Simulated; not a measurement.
# doublet [C2]−: levels of theory compared

We compute a comparison of 6 runs (U-revPBE/3-21G, UB2PLYP/6-31G, UBHLYP/3-21G, USVWN5/3-21G, UMP2/6-31G, UCCSDTQ/3-21G) of doublet [C2]−. 

Program for the calculation: unnamed code.

67 further runs of the same task are left out: 28 that didn't finish, 39 set aside as unsound or not needed.

### 1 The system as given

[C2]−: 2 atoms, total charge -1, spin state doublet. As SMILES of the parent species, `[C]#[C]`. The shape is that of a GFN2-xTB optimisation. That shape belongs to the parent species and isn't relaxed for this state.

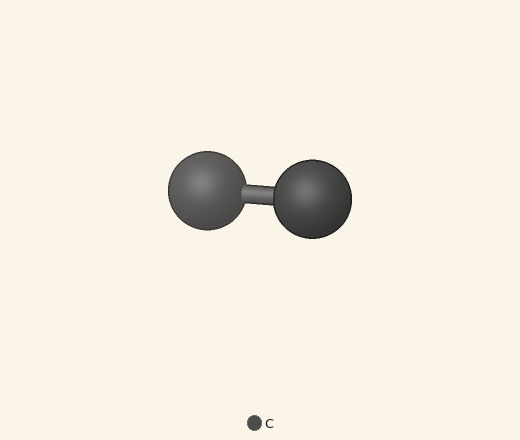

The structure, seen from a chosen angle (carbon dark grey).

### 2 A single-point energy at U-revPBE/3-21G (run 1)

run.yaml reads:

```yaml
crystal:
  periodic: [false, false, false]
  atoms:
    - {symbol: C, position_ang: [0.000000, 0.000000, 0.000000]}
    - {symbol: C, position_ang: [0.000000, 0.000000, 1.160760]}
basis:
  gaussian:
    orbitals: 3-21G.json
total_charge: -1
magnetization:
  spin_polarized: true
  initial_magnetization: 1
hamiltonian:
  xc: {name: revPBE}
accuracy: high
```

The basis set 3-21G is read from a file made from the Basis Set Exchange's data (not shown).

The run is started by

```
$ dft run run.yaml --threads 1 --pin off --max-ram 2610MiB --events-out events.jsonl --progress --plain --runs-dir runs
```

Log:

```text
Warning: RAYON_NUM_THREADS=1 ignored (pool sized by the plan → 1); use --threads N
Functional definition: revPBE
  name "revPBE"
  parameter kappa = 1.245
  parameter beta = 0.06672455060314922
  exchange = pbe_x(kappa = kappa, mu = beta*pi^2/3)
  correlation = pbe_c(beta = beta)
389 factors; integrals over basis functions are off by at most 4.6e-9 eV
mean field evaluation 1: about -2055.5824 eV, gradient 5.1e0 eV
mean field evaluation 2: about -2055.6520 eV, gradient 3.7e0 eV
mean field evaluation 4: about -2055.7242 eV, gradient 1.3e-1 eV
mean field evaluation 8: about -2055.7227 eV, gradient 7.0e-4 eV
mean field evaluation 16: about -2053.8549 eV, gradient 3.5e0 eV
mean field -2055.72269568 eV, -75.5464156475 hartree, gradient 1.2e-8 eV, S^2 0.751082; 0 other end points of the search recorded, 0 dependent functions left out
reference -2055.72269726 eV, -75.5464157053 hartree; 7, 6 occupied and 11, 12 virtual orbitals, 389 factors
Total energy: -2055.72269726 eV, -75.5464157053 hartree
```

It took 0.66 s on 1 thread of Arm Neoverse V1, shared host.

### 3 A single-point energy at UB2PLYP/6-31G (run 2)

input.yaml reads:

```yaml
crystal:
  periodic: [false, false, false]
  atoms:
    - symbol: C
      position_ang: [0.000000, 0.000000, 0.000000]
    - symbol: C
      position_ang: [0.000000, 0.000000, 1.160760]
basis:
  gaussian: {orbitals: 6-31G}
hamiltonian: {xc: {name: B2PLYP}}
total_charge: -1
accuracy: high
magnetization: {spin_polarized: true, initial_magnetization: 1}
correlation: {frozen_orbitals: {C: 1}}
```

The run is started by

```
$ dft run input.yaml --threads 1 --pin off --max-ram 2610MiB --events-out events.jsonl --progress --plain --runs-dir runs
```

Log, shortened:

```text
Warning: RAYON_NUM_THREADS=1 ignored (pool sized by the plan → 1); use --threads N
Functional definition: B2PLYP
  name "B2PLYP"
[...]
409 factors; integrals over basis functions are off by at most 1.8e-9 eV
[...]
mean field -2062.50797621 eV, -75.7957701075 hartree, gradient 6.1e-8 eV, S^2 0.753843; 4 other end points of the search recorded, 0 dependent functions left out
2 core orbitals not correlated: weight in the atoms' cores, before any rotation towards them, 1.000 or more for the frozen orbitals, at most 0.000 for the correlated occupied ones
reference -2062.50799014 eV, -75.7957706196 hartree; 5, 4 occupied and 11, 12 virtual orbitals, 409 factors
second order -6.68444623 eV of doubles, -0.00000000 eV of singles
Total energy: -2064.31279062 eV, -75.8620958139 hartree
```

It took 0.98 s on 1 thread of Arm Neoverse V1, shared host.

### 4 A single-point energy at UBHLYP/3-21G (run 3)

molecule.yaml reads:

```yaml
crystal:
  periodic: [false, false, false]
  atoms:
    - symbol: C
      position_ang: [0.000000, 0.000000, 0.000000]
    - symbol: C
      position_ang: [0.000000, 0.000000, 1.160760]
basis:
  gaussian:
    orbitals: 3-21G.json
total_charge: -1
magnetization:
  spin_polarized: true
  initial_magnetization: 1
hamiltonian:
  xc: {name: BHLYP}
accuracy: high
```

The basis set 3-21G is read from a file made from the Basis Set Exchange's data (not shown).

The run is started by

```
$ dft run molecule.yaml --threads 1 --pin off --max-ram 2610MiB --events-out events.jsonl --progress --plain --runs-dir runs
```

Log:

```text
Warning: RAYON_NUM_THREADS=1 ignored (pool sized by the plan → 1); use --threads N
Functional definition: BHLYP
  name "BHLYP"
  parameter a = 0.5
  exchange = (1 - a)*b88_x + a*exact_x
  correlation = lyp_c
389 factors; integrals over basis functions are off by at most 4.6e-9 eV
mean field evaluation 1: about -2054.5506 eV, gradient 4.6e0 eV
mean field evaluation 2: about -2054.7133 eV, gradient 9.6e-1 eV
mean field evaluation 4: about -2054.7201 eV, gradient 4.4e-2 eV
mean field evaluation 8: about -2054.7249 eV, gradient 6.6e-4 eV
mean field evaluation 16: about -2054.2259 eV, gradient 2.7e0 eV
mean field -2054.72490516 eV, -75.5097475220 hartree, gradient 3.0e-8 eV, S^2 0.753305; 2 other end points of the search recorded, 0 dependent functions left out
reference -2054.72491986 eV, -75.5097480623 hartree; 7, 6 occupied and 11, 12 virtual orbitals, 389 factors
Total energy: -2054.72491986 eV, -75.5097480623 hartree
```

Run time: 0.64 s. Hardware: 1 thread of Arm Neoverse V1, shared host.

Runs 4 to 5 aren't shown in full; the table further down has their settings and results.

### 5 The energy at UCCSDTQ/3-21G (run 6)

in.yaml reads:

```yaml
crystal:
  periodic: [false, false, false]
  atoms:
    - {symbol: C, position_ang: [0.000000, 0.000000, 0.000000]}
    - {symbol: C, position_ang: [0.000000, 0.000000, 1.160760]}
basis:
  gaussian:
    orbitals: 3-21G.json
scf:
  omitted_lower_state_checks: [cluster_reference, increment]
correlation:
  method: ccsdtq
  frozen_orbitals: {C: 1}
total_charge: -1
magnetization:
  spin_polarized: true
  initial_magnetization: 1
accuracy: high
```

The basis set 3-21G is read from a file made from the Basis Set Exchange's data (not shown).

The run is started by

```
$ dft run in.yaml --threads 1 --pin off --max-ram 2610MiB --events-out events.jsonl --progress --plain --runs-dir runs
```

Log:

```text
Warning: RAYON_NUM_THREADS=1 ignored (pool sized by the plan → 1); use --threads N
[... 15 lines left out ...]
2 core orbitals not correlated: weight in the atoms' cores, before any rotation towards them, 1.000 or more for the frozen orbitals, at most 0.000 for the correlated occupied ones
[... 32 lines left out ...]
Total energy: -2048.12318743 eV, -75.2671388703 hartree
Checks for a lower state left out: cluster_reference, increment
```

It took 42 s on 1 thread of Arm Neoverse V1, shared host; peak memory 0.44 GiB.

### 6 The series

```csv
run,level,frozen core orbitals,energy (Eh),⟨S²⟩,wall time
1,U-revPBE/3-21G,–,-75.546416,0.751,0.66 s
2,UB2PLYP/6-31G,2,-75.862096,0.754,0.98 s
3,UBHLYP/3-21G,–,-75.509748,0.753,0.64 s
4,USVWN5/3-21G,–,-74.847564,0.751,0.4 s
5,UMP2/6-31G,2,-75.623287,0.875,0.26 s
6,UCCSDTQ/3-21G,2,-75.267139,0.861,42 s
```

### 7 What came out

```
                                          quantity         value
                               run 6: total energy  -75.26714 Eh
run 6: correlation energy (2 core orbitals frozen)    -186.8 mEh
          run 6: ⟨S²⟩ of the reference determinant         0.861
                              run 6: T1 diagnostic         0.114
```

In words: Totals of different functionals can't be ranked against each other. Spin contamination of the reference: run 5 ⟨S²⟩ = 0.87, run 6 ⟨S²⟩ = 0.86. All runs together took 45 s, the longest 42 s.
